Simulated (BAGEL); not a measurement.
**C3H4O2 (SMILES OC#CCO): B3LYP/def2-SVP (density fitting with qzvpp-jkfit)**

What is the energy change on altering one bond length of C3H4O2 at B3LYP/def2-SVP (density fitting with qzvpp-jkfit)? 

The results are computed with BAGEL 1.2.2.

1 further run of the same task is left out (set aside as unsound or not needed).

## 1. Starting point

C3H4O2: 9 atoms, total charge 0, spin state singlet. SMILES: `OC#CCO`. The shape is that of a PBE0-D4/def2-TZVP optimisation. This is one conformer, not always the lowest.

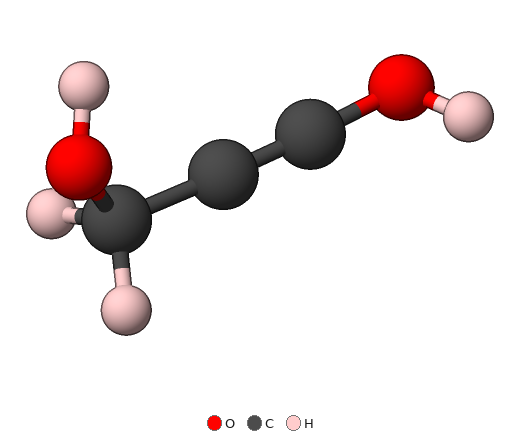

Viewed from a chosen angle; oxygen red, carbon dark grey, hydrogen pink.

## 2. The energy at B3LYP/def2-SVP (density fitting with qzvpp-jkfit)

Input file job.json:

```json
{ "bagel": [

{
  "title": "molecule",
  "basis": "svp",
  "df_basis": "qzvpp-jkfit",
  "angstrom": true,
  "geometry": [
    { "atom": "O", "xyz": [    1.380700,    2.217400,   -0.850100 ] },
    { "atom": "C", "xyz": [    0.833700,    1.125300,   -0.397500 ] },
    { "atom": "C", "xyz": [    0.340300,    0.089800,   -0.043000 ] },
    { "atom": "C", "xyz": [   -0.291600,   -1.159000,    0.359700 ] },
    { "atom": "O", "xyz": [   -1.703500,   -1.099200,    0.411300 ] },
    { "atom": "H", "xyz": [    1.459700,    2.867600,   -0.142100 ] },
    { "atom": "H", "xyz": [    0.033500,   -1.435800,    1.365700 ] },
    { "atom": "H", "xyz": [    0.043400,   -1.958300,   -0.316000 ] },
    { "atom": "H", "xyz": [   -2.007700,   -0.693900,   -0.405200 ] }
  ]
},
{
  "title": "ks",
  "xc_func": "b3lyp"
},
{
  "title": "print",
  "file": "orbitals.molden",
  "orbitals": true
}

]}
```

Launch:

```console
BAGEL_NUM_THREADS=1 BAGEL job.json > job.out
```

What it wrote:

```text
* using 1 threads per process

  ===============================================================
  ===============================================================

  *** Geometry ***

  { "atom" : "O", "xyz" : [      2.609145,      4.190279,     -1.606456 ] },
  { "atom" : "C", "xyz" : [      1.575465,      2.126509,     -0.751166 ] },
  { "atom" : "C", "xyz" : [      0.643074,      0.169697,     -0.081258 ] },
  { "atom" : "C", "xyz" : [     -0.551044,     -2.190193,      0.679734 ] },
  { "atom" : "O", "xyz" : [     -3.219148,     -2.077187,      0.777244 ] },
  { "atom" : "H", "xyz" : [      2.758433,      5.418979,     -0.268530 ] },
  { "atom" : "H", "xyz" : [      0.063306,     -2.713269,      2.580799 ] },
  { "atom" : "H", "xyz" : [      0.082014,     -3.700651,     -0.597153 ] },
  { "atom" : "H", "xyz" : [     -3.794003,     -1.311281,     -0.765717 ] },

  Number of auxiliary basis functions:      451

  Since a DF basis is specified, we compute 2- and 3-index integrals:
    o Being stored without compression. Storage requirement is 0.029 GB

  Number of basis functions:       90
  Number of electrons      :       38

    * METHOD: MOLECULE                             0.19

  *** Kohn-Sham DFT ***

    * Removing 16228 points whose weight is below 1.00e-10
    * Grid points: 117926

  === Nuclear Repulsion ===
   151.0115707533

       - DIIS with orbital gradients will be used.

  === KS iteration (b3lyp / svp) ===
      0       -243.18043046          0.11904948           0.39
      1       -222.98901685          0.19778651           0.38
      2       -224.86687679          0.16362508           0.38
      3       -222.37108854          0.14518589           0.38
      4       -221.22745942          0.17601683           0.38
      5       -257.51135073          0.10978785           0.38
      6       -258.41463414          0.10375235           0.38
      7       -265.05338305          0.05754059           0.38
      8       -257.32927022          0.09415147           0.37
      9       -251.57468938          0.13218621           0.37
     10       -266.74695499          0.01599325           0.37
     11       -266.80907229          0.01135338           0.37
     12       -266.86993193          0.00202367           0.37
     13       -266.87181450          0.00051749           0.37
     14       -266.87193265          0.00017445           0.37
     15       -266.87193877          0.00014194           0.37
     16       -266.87194847          0.00002175           0.37
     17       -266.87194857          0.00001680           0.38
     18       -266.87194871          0.00000421           0.38
     19       -266.87194871          0.00000293           0.38
     20       -266.87194871          0.00000053           0.39
     21       -266.87194871          0.00000016           0.38
     22       -266.87194871          0.00000016           0.38
     23       -266.87194871          0.00000002           0.38
     24       -266.87194871          0.00000001           0.38
    * SCF iteration converged.

    * Permanent dipole moment:
           (   -0.398478,    -0.693360,    -0.002469) a.u.

    * METHOD: KS                                  10.04

    * METHOD: PRINT                                0.01

  ===============================================================
```

Wall time 11 s (1 thread of Arm Neoverse V2, shared host); peak memory 0.48 GiB.

## 3. The distorted shape

Input file job.json:

```json
{ "bagel": [

{
  "title": "molecule",
  "basis": "svp",
  "df_basis": "qzvpp-jkfit",
  "angstrom": true,
  "geometry": [
    { "atom": "O", "xyz": [       1.454727,       2.372761,      -0.903287 ] },
    { "atom": "C", "xyz": [       0.907727,       1.280661,      -0.450687 ] },
    { "atom": "C", "xyz": [       0.340300,       0.089800,      -0.043000 ] },
    { "atom": "C", "xyz": [      -0.291600,      -1.159000,       0.359700 ] },
    { "atom": "O", "xyz": [      -1.703500,      -1.099200,       0.411300 ] },
    { "atom": "H", "xyz": [       1.533727,       3.022961,      -0.195287 ] },
    { "atom": "H", "xyz": [       0.033500,      -1.435800,       1.365700 ] },
    { "atom": "H", "xyz": [       0.043400,      -1.958300,      -0.316000 ] },
    { "atom": "H", "xyz": [      -2.007700,      -0.693900,      -0.405200 ] }
  ]
},

{
  "title": "ks",
  "xc_func": "b3lyp"
},

{
  "title": "print",
  "file": "orbitals.molden",
  "orbitals": true
}

]}
```

Launch:

```console
BAGEL_NUM_THREADS=1 BAGEL job.json > job.out
```

What it wrote:

```text
* using 1 threads per process

  ===============================================================
  ===============================================================

  *** Geometry ***

  { "atom" : "O", "xyz" : [      2.749036,      4.483868,     -1.706965 ] },
  { "atom" : "C", "xyz" : [      1.715355,      2.420099,     -0.851675 ] },
  { "atom" : "C", "xyz" : [      0.643074,      0.169697,     -0.081258 ] },
  { "atom" : "C", "xyz" : [     -0.551044,     -2.190193,      0.679734 ] },
  { "atom" : "O", "xyz" : [     -3.219148,     -2.077187,      0.777244 ] },
  { "atom" : "H", "xyz" : [      2.898324,      5.712568,     -0.369039 ] },
  { "atom" : "H", "xyz" : [      0.063306,     -2.713269,      2.580799 ] },
  { "atom" : "H", "xyz" : [      0.082014,     -3.700651,     -0.597153 ] },
  { "atom" : "H", "xyz" : [     -3.794003,     -1.311281,     -0.765717 ] },

  Number of auxiliary basis functions:      451

  Since a DF basis is specified, we compute 2- and 3-index integrals:
    o Being stored without compression. Storage requirement is 0.029 GB

  Number of basis functions:       90
  Number of electrons      :       38

    * METHOD: MOLECULE                             0.19

  *** Kohn-Sham DFT ***

    * Removing 15954 points whose weight is below 1.00e-10
    * Grid points: 118200

  === Nuclear Repulsion ===
   146.5649419629

       - DIIS with orbital gradients will be used.

  === KS iteration (b3lyp / svp) ===
      0       -241.67013003          0.12048613           0.39
      1       -236.49194887          0.15236048           0.39
      2       -223.12976586          0.21178990           0.38
      3       -258.25375190          0.10033919           0.38
      4       -248.85720110          0.13100190           0.38
      5       -266.26839814          0.03307311           0.38
      6       -266.64254555          0.01910788           0.38
      7       -266.71671389          0.01506707           0.38
      8       -266.82731258          0.00297177           0.38
      9       -266.83130771          0.00098643           0.38
     10       -266.83181148          0.00020029           0.38
     11       -266.83181709          0.00018325           0.38
     12       -266.83183417          0.00005290           0.38
     13       -266.83183558          0.00001413           0.38
     14       -266.83183566          0.00000563           0.38
     15       -266.83183568          0.00000181           0.38
     16       -266.83183568          0.00000081           0.38
     17       -266.83183568          0.00000031           0.38
     18       -266.83183568          0.00000015           0.38
     19       -266.83183568          0.00000008           0.39
     20       -266.83183568          0.00000002           0.39
     21       -266.83183568          0.00000001           0.38
     22       -266.83183568          0.00000001           0.39
    * SCF iteration converged.

    * Permanent dipole moment:
           (   -0.430972,    -0.746221,     0.018704) a.u.

    * METHOD: KS                                   9.38

    * METHOD: PRINT                                0.01

  ===============================================================
```

It took 9.9 s on 1 thread of Arm Neoverse V2, shared host; peak memory 0.48 GiB.

## 4. What came out

Level: B3LYP/def2-SVP (density fitting with qzvpp-jkfit).

| quantity | value |
| --- | --- |
| first shape: total energy | -266.87195 Eh |
| first shape: dipole moment | 2.03 D |
| first shape: HOMO energy | -6.77 eV |
| first shape: LUMO energy | 0.59 eV |
| first shape: HOMO–LUMO gap | 7.36 eV |
| distorted shape: total energy | -266.83184 Eh |
| distorted shape: dipole moment | 2.19 D |
| distorted shape: HOMO energy | -6.27 eV |
| distorted shape: LUMO energy | 0.22 eV |
| distorted shape: HOMO–LUMO gap | 6.50 eV |
| energy change with the C2–C3 bond stretched from 1.201 to 1.381 Å | 1.092 eV |

**Reading.** With the C2–C3 bond stretched from 1.201 to 1.381 Å the energy rises by 1.09 eV (25 kcal/mol). The first shape isn't relaxed at this level, so the change isn't measured from a minimum.
